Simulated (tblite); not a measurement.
## Molecular dynamics, with input and output: C$_{6}$H$_{12}$N (charge +1)

System: C$_{6}$H$_{12}$N, charge +1.
Method: GFN2-xTB Langevin dynamics, gas phase (tblite 0.8.0).

It belongs to a series of runs on one base structure; here: constitutional isomer.

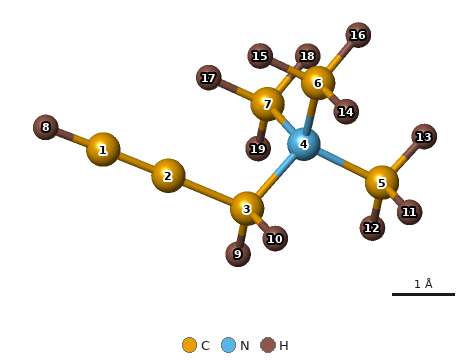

Figure 1. The structure as given in the input (ball-and-stick view, seen at a tilt; atoms are numbered from 1 in the order of the input). Bond lengths as drawn: C–C 1.20 to 1.45 Å, C–H 1.05 to 1.09 Å and C–N 1.47 to 1.50 Å.

### Results in brief

- outcome: finished
- mean temperature over the second half: 707 K
- trajectory: 41 frames kept, 1000 fs
- hardware: 1 CPU thread, shared host
- wall time: 19 s
- peak memory: 0.19 GiB

### The input
```
{"job": {"kind": "md", "xc": "GFN2-xTB", "basis": "xTB", "temperature": 600, "steps": 2000, "every": 50}, "charge": 1, "multiplicity": 1}
C      3.047191     0.094671    -0.279412
C      1.959451    -0.401511    -0.228763
C      0.649330    -1.020165    -0.173011
N     -0.436690    -0.035245     0.119864
C     -1.728001    -0.742164     0.159086
C     -0.466854     0.991528    -0.937242
C     -0.182345     0.604832     1.423074
H      4.008413     0.515535    -0.326901
H      0.647794    -1.787463     0.607034
H      0.438908    -1.499778    -1.133713
H     -1.928651    -1.220216    -0.798685
H     -1.719900    -1.505720     0.935603
H     -2.532894    -0.040295     0.371620
H     -0.676433     0.533239    -1.902531
H      0.497940     1.493792    -0.992693
H     -1.239572     1.727950    -0.724533
H      0.787828     1.099654     1.408800
H     -0.954183     1.341865     1.637002
H     -0.181136    -0.141260     2.216208
```

The first line tells a small driver script what to run in tblite; the rest is the geometry in Å.

Launch command:
```bash
OMP_NUM_THREADS=1 python <driver script> task.json out
```

### Output
```
t/fs     T/K      E/eV
    0.0   487.5   -582.52356
   25.0   308.8   -581.63640
   50.0   523.3   -581.75244
   75.0   396.8   -581.00269
  100.0   643.4   -581.14413
  125.0   470.4   -580.97575
  150.0   556.2   -581.32972
  175.0   638.0   -581.25789
  200.0   562.6   -581.30434
  225.0   501.9   -580.94453
  250.0   526.0   -581.05469
  275.0   577.4   -581.40841
  300.0   476.8   -581.07745
  325.0   616.8   -581.12680
  350.0   591.1   -580.71515
  375.0   684.6   -580.90372
  400.0   801.9   -581.08101
  425.0   551.6   -580.53728
  450.0   945.6   -580.57205
  475.0   951.5   -580.61170
  500.0   810.8   -580.58602
  525.0   730.9   -580.71491
  550.0   729.6   -580.56675
  575.0   596.9   -580.58048
  600.0   656.8   -580.71307
  625.0   803.9   -580.50070
  650.0   580.8   -580.29660
  675.0   611.0   -580.47623
  700.0   781.3   -581.04728
  725.0   657.1   -580.48951
  750.0   642.3   -581.04138
  775.0   784.4   -581.23281
  800.0   775.6   -581.12786
  825.0   779.5   -581.06564
  850.0   669.5   -580.82273
  875.0   700.5   -581.14304
  900.0   699.1   -580.96904
  925.0   708.9   -581.19713
  950.0   676.6   -581.30377
  975.0   627.6   -580.76475
 1000.0   828.5   -581.58599
```

### Trajectory as extended XYZ (Å, eV, eV/Å), 5 of the 41 frames kept, from step=0 to step=40
```
19
Properties=species:S:1:pos:R:3:forces:R:3 step=0 time_fs=0.0 energy=-582.52356 temperature=487.5
C     3.0472    0.0947   -0.2794   -0.0010   0.0022   0.0006
C     1.9595   -0.4015   -0.2288   -0.0029   0.0005  -0.0003
C     0.6493   -1.0202   -0.1730   -0.0090  -0.0011   0.0012
N    -0.4367   -0.0352    0.1199   -0.0061   0.0008  -0.0024
C    -1.7280   -0.7422    0.1591   -0.0039  -0.0018   0.0016
C    -0.4669    0.9915   -0.9372    0.0005   0.0004  -0.0022
C    -0.1823    0.6048    1.4231    0.0003  -0.0005  -0.0017
H     4.0084    0.5155   -0.3269    0.0089   0.0031   0.0004
H     0.6478   -1.7875    0.6070    0.0055  -0.0006   0.0000
H     0.4389   -1.4998   -1.1337    0.0035  -0.0028  -0.0001
H    -1.9287   -1.2202   -0.7987   -0.0031   0.0017   0.0034
H    -1.7199   -1.5057    0.9356   -0.0029   0.0019  -0.0007
H    -2.5329   -0.0403    0.3716    0.0054   0.0013  -0.0008
H    -0.6764    0.5332   -1.9025    0.0005   0.0010   0.0004
H     0.4979    1.4938   -0.9927    0.0001   0.0008   0.0010
H    -1.2396    1.7280   -0.7245    0.0023  -0.0029   0.0010
H     0.7878    1.0997    1.4088   -0.0011  -0.0010   0.0007
H    -0.9542    1.3419    1.6370    0.0019  -0.0040  -0.0012
H    -0.1811   -0.1413    2.2162    0.0011   0.0012  -0.0007
19
Properties=species:S:1:pos:R:3:forces:R:3 step=10 time_fs=250.0 energy=-581.05469 temperature=526.0
C     3.0290   -0.7024    0.3318   -0.7085  -0.4028   0.2087
C     1.8225   -0.8150    0.3237    0.4742  -0.2570  -1.2360
C     0.4530   -1.0571   -0.1895   -0.2300   1.4568   1.1014
N    -0.4287    0.1919   -0.0501    0.7146  -0.2035  -1.9680
C    -1.8498   -0.0399   -0.4793    0.5716   0.7714  -2.5406
C     0.3008    1.1802   -1.0160   -5.2486   1.3714   1.9797
C    -0.5319    0.5696    1.3654    3.6883   0.3474  -0.3093
H     4.0861   -0.7424    0.4743   -0.5847   0.2546   0.1108
H    -0.0218   -1.7693    0.4463   -0.1948  -1.0733   0.2411
H     0.4262   -1.3366   -1.2367    0.2571  -0.2442  -0.0482
H    -1.9154   -0.1728   -1.6604    0.3146  -0.2973   2.3010
H    -2.2283   -0.9479    0.0348   -0.2020   1.1020  -0.3452
H    -2.3617    0.9702   -0.3898    0.1198  -1.5999   0.5324
H     0.0176    1.0042   -2.0565   -0.7045   0.3109   0.2686
H     1.2600    0.9012   -1.0122    3.7789   0.0011   0.6595
H    -0.0528    2.2006   -0.5777    1.2182  -1.4152  -1.3470
H     0.4317    1.0691    1.7624   -1.1219  -0.7740  -0.7736
H    -1.2849    1.2554    1.5158   -1.7086   1.2348   0.3986
H    -0.6352   -0.3343    1.9098   -0.4337  -0.5830   0.7660
19
Properties=species:S:1:pos:R:3:forces:R:3 step=20 time_fs=500.0 energy=-580.58602 temperature=810.8
C     2.9285    0.0846    0.7045   -5.3604  -3.8432  -3.8256
C     2.0521   -0.5767    0.0652    4.4974   4.7063   3.9305
C     0.7800   -0.9309   -0.4908   -0.7037  -0.5405   3.0278
N    -0.4229   -0.0743   -0.0626    0.4394   2.5404  -0.7438
C    -1.7240   -0.6702   -0.5658    1.1926   3.4986  -0.9908
C    -0.3566    1.2952   -0.8573   -0.0193   0.1237   1.2937
C    -0.3961    0.2799    1.4112    0.3449  -2.2840   1.6573
H     3.7406    0.5933    1.0368    1.3788   0.4873   0.6361
H     0.6623   -1.9347   -0.0098   -0.5878   0.2372  -1.4565
H     0.8957   -0.6615   -1.4810   -0.1717  -0.8575  -2.3940
H    -1.6377   -0.9389   -1.6243    0.2067  -0.4917   0.5075
H    -2.0389   -1.3727    0.0947   -0.8885  -2.3370   1.4376
H    -2.4527    0.1793   -0.5736    0.2473  -0.7265   0.2769
H    -0.9601    1.2817   -1.7717    0.5784  -0.4112   0.0719
H     0.6658    1.7463   -1.0696   -1.1521  -1.0679   0.5210
H    -0.9105    1.9862   -0.1891    0.5249  -0.0777  -0.3817
H     0.4087    0.9515    1.7643   -0.2725  -0.1915  -1.0576
H    -1.3235    0.6684    1.8961    0.3947  -0.3529  -1.1350
H    -0.1419   -0.7016    2.0335   -0.6487   1.5881  -1.3753
19
Properties=species:S:1:pos:R:3:forces:R:3 step=30 time_fs=750.0 energy=-581.04138 temperature=642.3
C     3.0020    0.4870    0.3225   -0.8243  -0.1841  -0.0661
C     1.9710    0.1348   -0.1745   -0.5174   0.0833  -0.2212
C     0.7337   -0.2418   -0.9251    1.9380   1.2758   1.3970
N    -0.4515   -0.2588   -0.0280    0.8480   1.3197   1.4154
C    -1.6497   -0.8611   -0.5246    1.8279  -2.9630  -3.6229
C    -0.7807    1.1605    0.0617   -0.7718   0.8680   3.4989
C    -0.0161   -0.7295    1.3495   -0.0372   0.3216   0.5165
H     3.7456    0.7627    0.9823    0.8637   0.2187   0.1835
H     0.9708   -1.1887   -1.2316    0.1318  -2.6778  -1.1808
H     0.8580    0.4669   -1.7418   -1.3365   0.0295  -0.2534
H    -1.7417   -0.6547   -1.6271   -0.1025   0.5393   0.7891
H    -1.5297   -1.9724   -0.6381   -0.3177   0.5818   0.9562
H    -2.5045   -0.5559   -0.0452   -1.7072   0.3618   1.2426
H    -1.3151    1.4997   -0.8013    0.5029   0.4855  -0.5382
H     0.1272    1.6467    0.4500   -0.2655   0.5261  -0.9862
H    -1.5032    1.3715    0.9468    0.6827  -0.5471  -1.2638
H     1.0298   -0.5111    1.5490    0.1368   0.5356  -0.3667
H    -0.5418   -0.2613    2.1990   -0.3239  -0.0096  -0.7743
H    -0.0112   -1.7806    1.5676   -0.7278  -0.7650  -0.7256
19
Properties=species:S:1:pos:R:3:forces:R:3 step=40 time_fs=1000.0 energy=-581.58599 temperature=828.5
C     2.4887    1.4381    0.0757    1.9096   1.6175   0.1909
C     1.9551    0.3869   -0.0444   -1.5515  -1.5515  -1.2690
C     1.0204   -0.7126   -0.4318    3.3846  -0.3511   0.4844
N    -0.2767   -0.4231    0.0184   -2.9396   0.8121   0.3794
C    -1.2637   -1.4829   -0.2591   -1.0151  -0.6774   0.8074
C    -0.8400    0.7558   -0.7014   -1.3917   1.0627   3.1070
C    -0.2617   -0.1266    1.4913   -0.5413  -2.6403  -0.9586
H     3.2635    2.1732    0.1919   -0.7614  -0.3311   0.1123
H     1.4610   -1.5652    0.1284   -0.4551  -0.0901  -0.3016
H     1.1242   -0.9436   -1.5034   -0.2687   0.2937   0.2300
H    -1.7343   -1.4064   -1.1999   -0.2002   0.6551  -1.4852
H    -0.8805   -2.4786   -0.3078    0.7832  -0.6382   0.6061
H    -2.1601   -1.5021    0.4090    1.0230   0.2437   0.0825
H    -0.8743    0.7195   -1.7296    0.0856  -0.7310  -2.1237
H    -0.3312    1.6797   -0.4588    0.5388   0.1021   0.2411
H    -1.8970    0.9347   -0.3133    1.0756  -0.3507  -0.5439
H     0.2545    0.7331    1.6783    1.8112   2.0677   0.4470
H    -1.2562    0.0841    1.7871   -1.0997  -0.1751   0.4831
H     0.1590   -0.9913    2.0615   -0.3876   0.6818  -0.4892
```

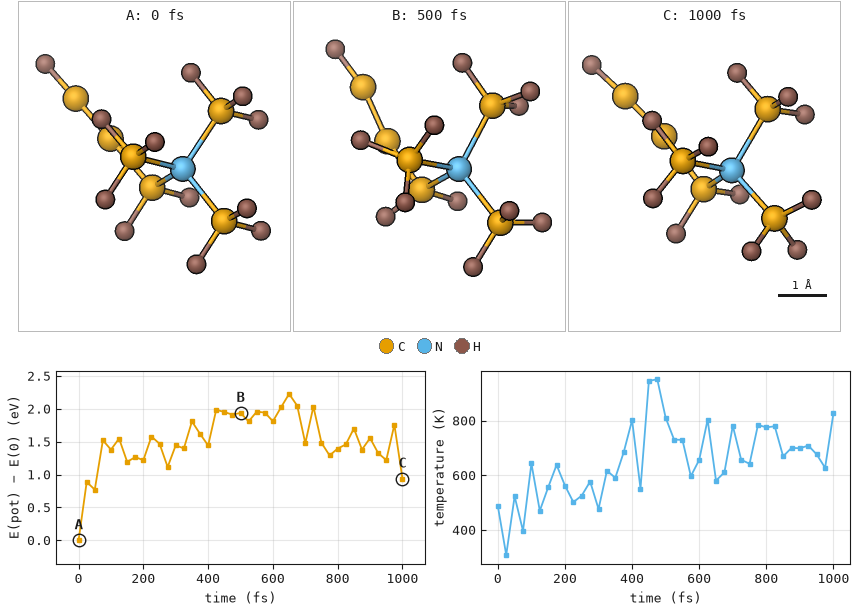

Figure 2. Frames of the molecular dynamics (ball-and-stick, seen at a tilt) above the curves, on which the letters mark them. The trajectory kept here has 41 frames over 1000 fs. The temperature starts at 488 K, ranges from 309 to 952 K and averages 707 K over the second half. The potential energy ends 0.938 eV above its first value. After an unweighted best fit of the last frame on the first, the root-mean-square displacement is 0.23 Å, and H11 has moved furthest (0.57 Å).
